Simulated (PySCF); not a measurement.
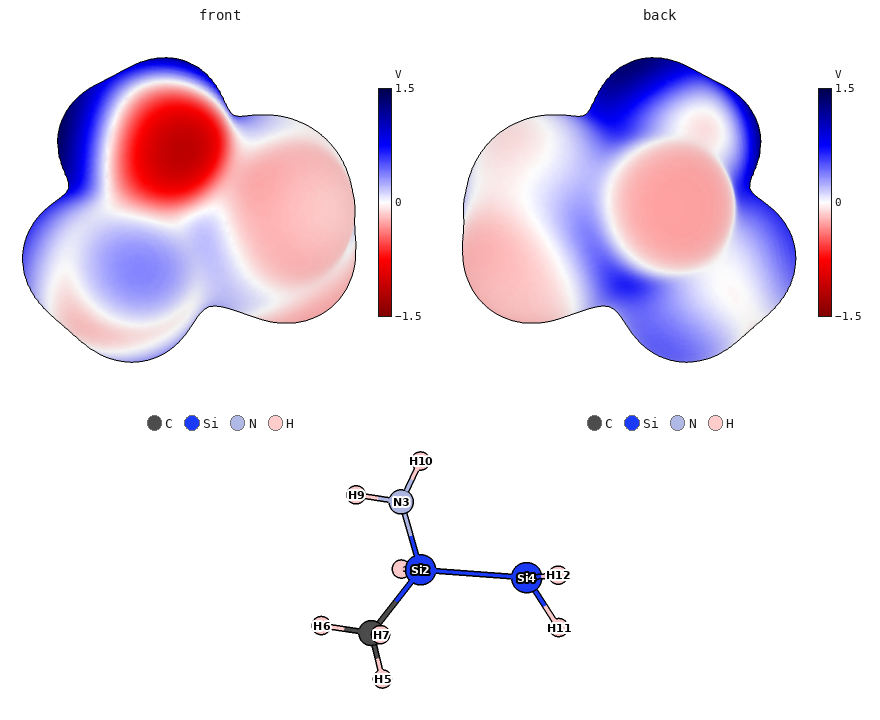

*CH$_{8}$NSi$_{2}$ (doublet). The molecular electrostatic potential painted on the density surface at 0.001 e/bohr³, seen from the front and from behind; red is negative and blue positive. The bare structure is drawn below in the same view.*

Geometry: GFN2-xTB.

Level of theory: PySCF 2.14.0, density-fitted response routines, UKS B3LYP, pcH-1 on C H N Si, non-relativistic, mean-field spin-orbit, GIAO.

The calculation's input:

```
{"job": {"kind": "epr", "basis": "pcH-1"}, "charge": 0, "multiplicity": 2}
C     -0.927593    -1.359855     0.177945
Si    -0.080183     0.201392    -0.514963
N     -0.840369     1.504074     0.335995
Si     2.145417     0.451958    -0.099302
H     -0.470899    -2.256311    -0.232059
H     -1.988394    -1.395775    -0.057959
H     -0.829596    -1.406904     1.259012
H     -0.351186     0.210741    -1.973973
H     -1.833515     1.458847     0.498534
H     -0.578088     2.451011     0.118323
H      3.085034    -0.427556    -0.801148
H      2.670569     0.567693     1.263568
```

Launched as:

```sh
OMP_NUM_THREADS=1 python probes_run.py task.json out
```

Question: Which sites attract a positive test charge, and which a negative one?

Answer: A positive charge is drawn to the negative regions and a negative charge to the positive ones. The most negative region (about −1.1 V) lies over N3, the most positive (about +1.3 V) over H9 and H10. N3 is a likely acceptor of a hydrogen bond.

The PySCF run behind this (12 atoms in its input) took 32 s (wall time) on one thread of Arm Neoverse V1, with a peak memory of 0.74 GiB. The host was shared with other jobs, which can slow a run.
